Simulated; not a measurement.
**RaTe (WC type): a single-point run**

Aim: a sound single-point run of RaTe (WC type). The structure is shown as the input types it.

Method: DFT r2SCAN, scalar-relativistic, plane waves, PAW.

## Step 1: The structure to begin with

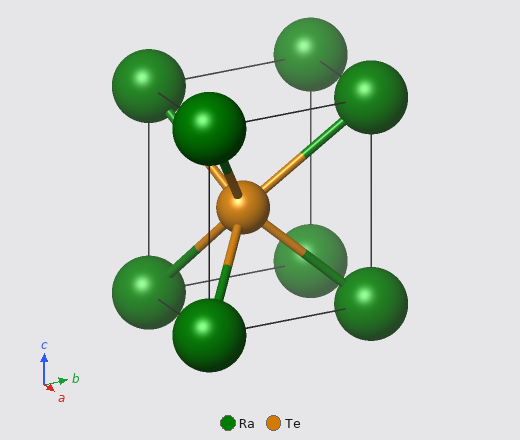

The starting structure, seen slightly off an axis (radium dark green, tellurium orange). Atoms on the faces are drawn again on the opposite ones.

As a file:

```
Ra Te
1.0
     4.93880    0.00000    0.00000
    -2.46940    4.27713    0.00000
     0.00000    0.00000    4.52265
Ra Te
1 1
Cartesian
  0.0000 0.0000 0.0000
  2.4694 1.4257 2.2613
```

## Step 2: Input and run

input.yaml reads:

```yaml
crystal:
  lattice:
    - [4.938803422618, 0.0, 0.0]
    - [-2.469401711309, 4.277129228285, 0.0]
    - [0.0, 0.0, 4.5226526098]
  atoms:
    - { symbol: Ra, position: [-3.700743415525e-17, 0.0, 0.0] }
    - { symbol: Te, position: [0.6666666666667, 0.3333333333333, 0.5] }
basis:
  ecutwfc: 600
  ecutrho_ratio: 5
kpoints:
  mp_grid: { grid: [6, 6, 6], kspacing: 0.3 }
hamiltonian:
  xc: r2scan
scf:
  occupations: { method: gaussian, width: 0.05 }
  max_iter: 80
output:
  forces: true
  stress: true
```

Launch:

```console
> dft run input.yaml --threads 2 --pin off --max-ram 3072MiB --backend cpu --events-out ev --progress --plain --runs-dir out
```

**Question.** How will this run end, and is anything wrong with its input?

The program refused the input before any cycle. The line that matters: «invalid value for `kpoints.mp_grid.kspacing`: mutually exclusive with `grid` — set one or the other»

The suspect setting: kpoints.mp_grid.kspacing is 0.3. No mesh follows from the k-point block as it stands.

Remedy: delete kpoints.mp_grid.kspacing.

The run behind this (2 atoms in its input) lasted 0.12 s of wall time on 2 threads of Arm Neoverse V1. The host was shared, and the program was a development build.
